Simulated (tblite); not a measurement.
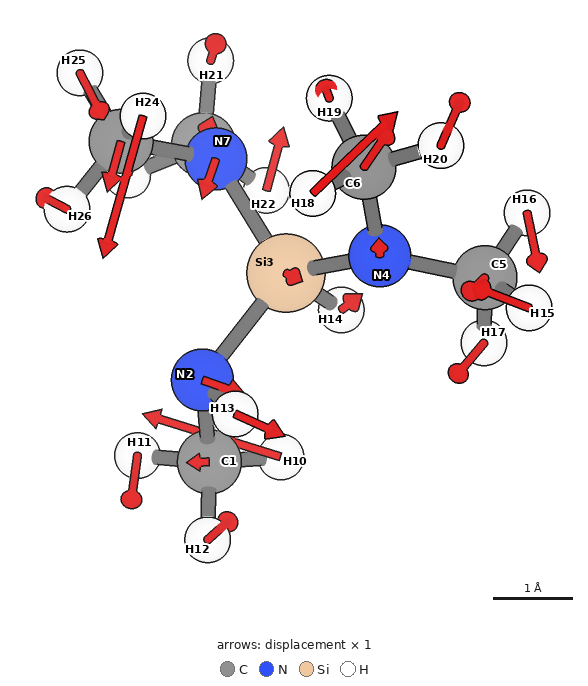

A relaxation of C5H17N3Si. The starting structure is drawn; red arrows show the displacements, at their true length. The two geometries are superimposed by the best rigid fit.

Style: ball-and-stick. Shown at a tilt.

These are results of GFN2-xTB geometry optimisation, gas phase (tblite), not measurements. 

**What happened in the run?**

The energy falls by 115.7 kJ/mol in 211 geometry steps. An H atom moves most after the best rigid fit: 1.96 Å. Largest moves by element: H 1.96 Å, C 1.00 Å, N 0.62 Å, Si 0.33 Å. Some distances before and after: N–Si 1.794 → 1.720 Å, N–Si 1.771 → 1.718 Å, H–N 1.059 → 1.007 Å, C–H 1.126 → 1.098 Å. Among the angles between lasting bonds that change: C–N–Si 109.3° → 122.0°, Si–N–H 107.0° → 117.9°, N–Si–H 104.9° → 114.8°. Among other motions, groups turn about C–N by about 70°, N–Si by about 55°.

A run of the GFN2-xTB geometry optimisation behind this (26 atoms in its input) took 1.9 s of wall time on one thread of Arm Neoverse V2, with a peak memory of 0.18 GiB. The host was shared with other jobs, which can slow a run.
